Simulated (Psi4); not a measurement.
# SiH4 (SMILES [H][Si]([H])([H])[H]) at CCSD(T)/heavy-aug-cc-pVTZ (Cholesky decomposition, Cholesky for correlation)

Aim: the energy change on altering one bond length of SiH4 at CCSD(T)/heavy-aug-cc-pVTZ (Cholesky decomposition, Cholesky for correlation), from 2 runs. 

The results are computed with Psi4 1.11.

### 1 Starting point

SiH4: 5 atoms, total charge 0, spin state singlet. SMILES: `[H][Si]([H])([H])[H]`. The coordinates come from a GFN2-xTB relaxation.

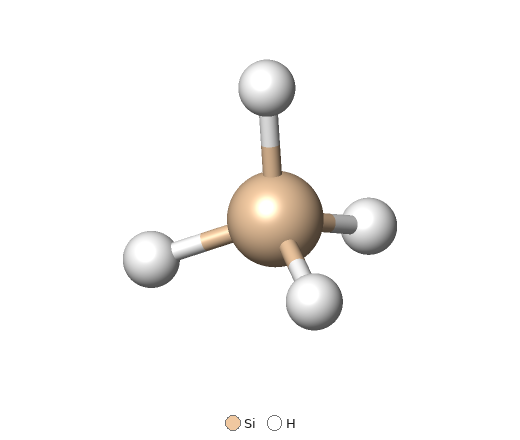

The structure, seen from a chosen angle (silicon light orange, hydrogen white).

### 2 The energy at CCSD(T)/heavy-aug-cc-pVTZ (Cholesky decomposition, Cholesky for correlation)

The input, job.inp:

```
memory 1.6 GB

molecule mol {
  0 1
  Si     0.00011338    -0.00007559     0.00017008
  H      0.02135391    -0.03671738     2.76066310
  H      2.59544435     0.02127832    -0.94063008
  H     -1.31634542     2.26143525    -0.88008325
  H     -1.30056621    -2.24592060    -0.94011985
  units bohr
  no_reorient
  no_com
}

set basis heavy-aug-cc-pVTZ
set scf_type cd
set freeze_core true
set cc_type cd

result = energy("ccsd(t)")
print_variables()
```

Started as:

```bash
$ psi4 job.inp job.out -n 1
```

job.out:

```text
Psi4 1.11 release

   => Loading Basis Set <=

    Name: HEAVY-AUG-CC-PVTZ
    Role: ORBITAL
    Keyword: BASIS

         ---------------------------------------------------------
                                   SCF
                              RHF Reference
                        1 Threads,   1525 MiB Core
         ---------------------------------------------------------

  ==> Geometry <==

    Molecular point group: c1
    Full point group: C1

    Geometry (in Bohr), charge = 0, multiplicity = 1:

       Center              X                  Y                   Z               Mass
    ------------   -----------------  -----------------  -----------------  -----------------
         SI           0.000113380000    -0.000075590000     0.000170080000    27.976926534650
         H            0.021353910000    -0.036717380000     2.760663100000     1.007825032230
         H            2.595444350000     0.021278320000    -0.940630080000     1.007825032230
         H           -1.316345420000     2.261435250000    -0.880083250000     1.007825032230
         H           -1.300566210000    -2.245920600000    -0.940119850000     1.007825032230

  Running in c1 symmetry.

  Rotational constants: A =      2.93948  B =      2.93904  C =      2.93863 [cm^-1]
  Rotational constants: A =  88123.51560  B =  88110.28224  C =  88097.79982 [MHz]
  Nuclear repulsion =   21.615746960223184

  Charge       = 0
  Multiplicity = 1
  Electrons    = 18
  Nalpha       = 9
  Nbeta        = 9

  ==> Algorithm <==

  SCF Algorithm Type is CD.
  DIIS enabled.
  MOM disabled.
  Fractional occupation disabled.
  Guess Type is SAD.
  Energy threshold   = 1.00e-08
  Density threshold  = 1.00e-08
  Integral threshold = 1.00e-12

  ==> Primary Basis <==

  Basis Set: HEAVY-AUG-CC-PVTZ
    Blend: HEAVY-AUG-CC-PVTZ
    Number of shells: 40
    Number of basis functions: 106
    Number of Cartesian functions: 119
    Spherical Harmonics?: true
    Max angular momentum: 3

  ==> Integral Setup <==

  ==> CDJK: Cholesky-decomposed J/K Matrices <==

    J tasked:                     Yes
    K tasked:                     Yes
    wK tasked:                     No
    Integrals threads:              1
    Memory [MiB]:                1144
    Algorithm:                   Core
    Integral Cache:              SAVE
    Schwarz Cutoff:             1E-12
    Cholesky tolerance:      1.00E-04
    No. Cholesky vectors:         451

  Minimum eigenvalue in the overlap matrix is 1.4153587395E-03.
  Reciprocal condition number of the overlap matrix is 2.3419069700E-04.
    Using symmetric orthogonalization.

  ==> Pre-Iterations <==

  SCF Guess: Superposition of Atomic Densities via on-the-fly atomic UHF (no occupation information).

   -------------------------
    Irrep   Nso     Nmo
   -------------------------
     A        106     106
   -------------------------
    Total     106     106
   -------------------------

  ==> Iterations <==

                        Total Energy        Delta E     RMS |[F,P]|

   @RHF iter SAD:  -290.77572581732920   -2.90776e+02   0.00000e+00
   @RHF iter   1:  -291.23105674478489   -4.55331e-01   1.54798e-03 ADIIS/DIIS
   @RHF iter   2:  -291.25673697354523   -2.56802e-02   4.91508e-04 ADIIS/DIIS
   @RHF iter   3:  -291.25960021918405   -2.86325e-03   1.58566e-04 ADIIS/DIIS
   @RHF iter   4:  -291.26013370672030   -5.33488e-04   1.29949e-05 DIIS
   @RHF iter   5:  -291.26013682803574   -3.12132e-06   2.03795e-06 DIIS
   @RHF iter   6:  -291.26013688829346   -6.02577e-08   2.13160e-07 DIIS
   @RHF iter   7:  -291.26013688901628   -7.22821e-10   1.92031e-08 DIIS
   @RHF iter   8:  -291.26013688902174   -5.45697e-12   1.32354e-09 DIIS
  Energy and wave function converged.

  ==> Post-Iterations <==

    Orbital Energies [Eh]
    ---------------------

    Doubly Occupied:

       1A    -68.768168     2A     -6.119469     3A     -4.225443
       4A     -4.225441     5A     -4.225440     6A     -0.735189
       7A     -0.488987     8A     -0.488978     9A     -0.488943

    Virtual:

      10A      0.062000    11A      0.062002    12A      0.062003
      13A      0.065077    14A      0.126726    15A      0.126732
      16A      0.126738    17A      0.154050    18A      0.154051
      19A      0.253424    20A      0.253439    21A      0.253466
      22A      0.257159    23A      0.388777    24A      0.388792
      25A      0.388800    26A      0.437199    27A      0.443116
      28A      0.443127    29A      0.468427    30A      0.468434
      31A      0.468440    32A      0.478863    33A      0.478870
      34A      0.478875    35A      0.562282    36A      0.574726
      37A      0.574731    38A      0.574740    39A      0.842894
      40A      0.912363    41A      0.912403    42A      0.912488
      43A      1.131674    44A      1.131700    45A      1.131724
      46A      1.209803    47A      1.209829    48A      1.209851
      49A      1.257686    50A      1.257704    51A      1.325622
      52A      1.325652    53A      1.325720    54A      1.376379
      55A      1.376427    56A      1.476434    57A      1.587601
      58A      1.587662    59A      1.587758    60A      1.609986
      61A      1.610012    62A      1.610068    63A      1.618199
      64A      1.876570    65A      1.876663    66A      1.876810
      67A      2.703041    68A      2.703132    69A      2.703141
      70A      3.251526    71A      3.347090    72A      3.347179
      73A      3.347218    74A      3.485338    75A      3.485348
      76A      3.493468    77A      3.493501    78A      3.493528
      79A      3.722531    80A      3.722643    81A      3.722780
      82A      3.936268    83A      3.936308    84A      3.936406
      85A      3.941473    86A      3.942336    87A      3.942391
      88A      4.183819    89A      4.184040    90A      4.184223
      91A      4.294674    92A      4.294721    93A      4.294759
      94A      4.370197    95A      4.370219    96A      4.370256
      97A      4.514920    98A      4.515007    99A      4.591182
     100A      4.649841   101A      4.649891   102A      4.649941
     103A      5.039207   104A      5.039376   105A      5.039535
     106A      6.257451

    Final Occupation by Irrep:
              A
    DOCC [     9 ]
    NA   [     9 ]
    NB   [     9 ]

  @RHF Final Energy:  -291.26013688902174

   => Energetics <=

    Nuclear Repulsion Energy =             21.6157469602231842
    One-Electron Energy =                -446.2196517897486956
    Two-Electron Energy =                 133.3437679405037954
    Total Energy =                       -291.2601368890217373

Computation Completed

Properties will be evaluated at   0.000000,   0.000000,   0.000000 [a0]

Properties computed using the SCF density matrix

 Multipole Moments:

 ------------------------------------------------------------------------------------
     Multipole            Electronic (a.u.)      Nuclear  (a.u.)        Total (a.u.)
 ------------------------------------------------------------------------------------

 L = 1.  Multiply by 2.5417464519 to convert [e a0] to [Debye]
 Dipole X            :         -0.0013089            0.0014740            0.0001650
 Dipole Y            :          0.0008586           -0.0009827           -0.0001241
 Dipole Z            :         -0.0021190            0.0022110            0.0000920
 Magnitude           :                                                    0.0002260

 ------------------------------------------------------------------------------------

	total time  =          4 seconds =       0.07 minutes
  Constructing Basis Sets for FNOCC...

   => Loading Basis Set <=

    Name: (HEAVY-AUG-CC-PVTZ AUX)
    Role: JKFIT
    Keyword: DF_BASIS_SCF

   => Loading Basis Set <=

    Name: (HEAVY-AUG-CC-PVTZ AUX)
    Role: RIFIT
    Keyword: DF_BASIS_CC

        *******************************************************
        *                                                     *
        *                       DF-CCSD                       *
        *                 Density-fitted CCSD                 *
        *                                                     *
        *                                                     *
        *******************************************************

  ==> 3-index integrals <==

        Reading Cholesky vectors from disk ...
        Cholesky decomposition threshold: 1.00e-04
        Number of Cholesky vectors:            451

  ==> Memory <==

        Total memory available:              1.490 [GiB]
        CCSD memory requirements:            0.075 [GiB]
            3-index integrals:               0.033 [GiB]
            CCSD intermediates:              0.042 [GiB]
        (T) algorithm:                       0.002 [GiB] (low-memory)

  ==> Input parameters <==

        Freeze core orbitals?                 yes
        Use frozen natural orbitals?           no
        r_convergence:                  1.000e-07
        e_convergence:                  1.000e-06
        Number of DIIS vectors:                 8
        Number of frozen core orbitals:         5
        Number of active occupied orbitals:     4
        Number of active virtual orbitals:     97
        Number of frozen virtual orbitals:      0

  Begin singles and doubles coupled cluster iterations

   Iter  DIIS          Energy       d(Energy)          |d(T)|     time
      0   0 1   -0.1439987753   -0.1439987753    0.2233330874        0
      1   1 1   -0.1655852260   -0.0215864507    0.0500389587        1
      2   2 1   -0.1710680850   -0.0054828590    0.0167005999        1
      3   3 1   -0.1735336072   -0.0024655222    0.0067205850        0
      4   4 1   -0.1735290046    0.0000046026    0.0012644929        1
      5   5 1   -0.1735281295    0.0000008751    0.0003474946        1
      6   6 1   -0.1735284584   -0.0000003289    0.0000728723        1
      7   7 1   -0.1735292641   -0.0000008057    0.0000185995        1
      8   8 1   -0.1735293888   -0.0000001248    0.0000044713        1
      9   8 2   -0.1735293246    0.0000000643    0.0000012222        0
     10   8 3   -0.1735293186    0.0000000059    0.0000003104        1
     11   8 4   -0.1735293204   -0.0000000017    0.0000000777        1

  CCSD iterations converged!

        T1 diagnostic:                        0.010811779588
        D1 diagnostic:                        0.016710911255

        OS MP2 correlation energy:           -0.129372232677
        SS MP2 correlation energy:           -0.014626542641
        MP2 correlation energy:              -0.143998775318
      * MP2 total energy:                  -291.404135664340

        OS CCSD correlation energy:          -0.156971269078
        SS CCSD correlation energy:          -0.016558051274
        CCSD correlation energy:             -0.173529320352
      * CCSD total energy:                 -291.433666209374

  Total time for CCSD iterations:       8.75 s (user)
                                        0.37 s (system)
                                           9 s (total)

  Time per iteration:                   0.80 s (user)
                                        0.03 s (system)
                                        0.82 s (total)

	total time  =          9 seconds =       0.15 minutes

        *******************************************************
        *                                                     *
        *                      CCSD(T)                        *
        *                                                     *
        *******************************************************

        Using low-memory algorithm.

        num_threads:                      1
        available memory:        1525.88 mb
        memory requirements:        2.35 mb

        Number of abc combinations: 156849

        Computing (T) correction...

        % complete  total time
              10.0         0 s
              20.0         1 s
              30.0         1 s
              40.0         1 s
              50.0         1 s
              60.0         2 s
              70.0         2 s
              80.0         2 s
              90.0         2 s

        (T) energy                            -0.003861962353

        CCSD(T) correlation energy            -0.177391282706
      * CCSD(T) total energy                -291.437528171727

	total time  =          3 seconds =       0.05 minutes

	total time  =          3 seconds =       0.05 minutes

  Variable Map:
  ----------------------------------------------------------------------------
  "(T) CORRECTION ENERGY"                 =>      -0.003861962353
  "CC D1 DIAGNOSTIC"                      =>       0.016710911255
  "CC T1 DIAGNOSTIC"                      =>       0.010811779588
  "CCSD CORRELATION ENERGY"               =>      -0.173529320352
  "CCSD DOUBLES ENERGY"                   =>      -0.173529320352
  "CCSD ITERATIONS"                       =>      12.000000000000
  "CCSD OPPOSITE-SPIN CORRELATION ENERGY" =>      -0.156971269078
  "CCSD SAME-SPIN CORRELATION ENERGY"     =>      -0.016558051274
  "CCSD SINGLES ENERGY"                   =>       0.000000000000
  "CCSD TOTAL ENERGY"                     =>    -291.433666209374
  "CCSD(T) CORRELATION ENERGY"            =>      -0.177391282706
  "CCSD(T) TOTAL ENERGY"                  =>    -291.437528171727
  "CURRENT CORRELATION ENERGY"            =>      -0.177391282706
  "CURRENT ENERGY"                        =>    -291.437528171727
  "CURRENT REFERENCE ENERGY"              =>    -291.260136889022
  "DD SOLVATION ENERGY"                   =>       0.000000000000
  "HF KINETIC ENERGY"                     =>     291.342129378914
  "HF POTENTIAL ENERGY"                   =>    -582.602266267936
  "HF TOTAL ENERGY"                       =>    -291.260136889022
  "HF VIRIAL RATIO"                       =>       1.999718569745
  "MP2 CORRELATION ENERGY"                =>      -0.143998775318
  "MP2 DOUBLES ENERGY"                    =>      -0.143998775318
  "MP2 OPPOSITE-SPIN CORRELATION ENERGY"  =>      -0.129372232677
  "MP2 SAME-SPIN CORRELATION ENERGY"      =>      -0.014626542641
  "MP2 SINGLES ENERGY"                    =>       0.000000000000
  "MP2 TOTAL ENERGY"                      =>    -291.404135664340
  "NAUX (CC)"                             =>     451.000000000000
  "NAUX (SCF)"                            =>     451.000000000000
  "NUCLEAR REPULSION ENERGY"              =>      21.615746960223
  "ONE-ELECTRON ENERGY"                   =>    -446.219651789749
  "PCM POLARIZATION ENERGY"               =>       0.000000000000
  "PE ENERGY"                             =>       0.000000000000
  "SCF ITERATION ENERGY"                  =>    -291.260136889022
  "SCF ITERATIONS"                        =>       8.000000000000
  "SCF TOTAL ENERGY"                      =>    -291.260136889022
  "TWO-ELECTRON ENERGY"                   =>     133.343767940504

  Array Variable Map:
  ----------------------------------------------------------------------------
  "CC ALPHA-ALPHA PAIR ENERGIES"          =>       0.000000000000 ... -0.000000000000 4 by 4
  "CC ALPHA-BETA PAIR ENERGIES"           =>      -0.009701250316 ... -0.022388492593 4 by 4
  "CC SINGLET PAIR ENERGIES"              =>      -0.009701250316 ... -0.022388492593 4 by 4
  "CC TRIPLET PAIR ENERGIES"              =>       0.000000000000 ... -0.000000000000 4 by 4
  "CCSD ALPHA-ALPHA PAIR ENERGIES"        =>       0.000000000000 ... -0.000000000000 4 by 4
  "CCSD ALPHA-BETA PAIR ENERGIES"         =>      -0.009701250316 ... -0.022388492593 4 by 4
  "CCSD SINGLET PAIR ENERGIES"            =>      -0.009701250316 ... -0.022388492593 4 by 4
  "CCSD TRIPLET PAIR ENERGIES"            =>       0.000000000000 ... -0.000000000000 4 by 4
  "CURRENT DIPOLE"                        =>       0.000165027249 ... 0.000092031411 1 by 3
  "MP2 ALPHA-ALPHA PAIR ENERGIES"         =>       0.000000000000 ... 0.000000000000 4 by 4
  "MP2 ALPHA-BETA PAIR ENERGIES"          =>      -0.008172962342 ... -0.018559543037 4 by 4
  "MP2 SINGLET PAIR ENERGIES"             =>      -0.008172962342 ... -0.018559543037 4 by 4
  "MP2 TRIPLET PAIR ENERGIES"             =>       0.000000000000 ... 0.000000000000 4 by 4
  "SCF DIPOLE"                            =>       0.000165027249 ... 0.000092031411 1 by 3
  "SCF TOTAL ENERGIES"                    =>    -290.775725817329 ... -291.260136889022 1 by 9

    Psi4 run time: 0:00:15.63
```

It took 17 s on 1 thread of INTEL XEON PLATINUM 8581C at 2.30GHz (Emerald Rapids), shared host; peak memory 0.48 GiB.

(Part 1 of 2 ends here.)
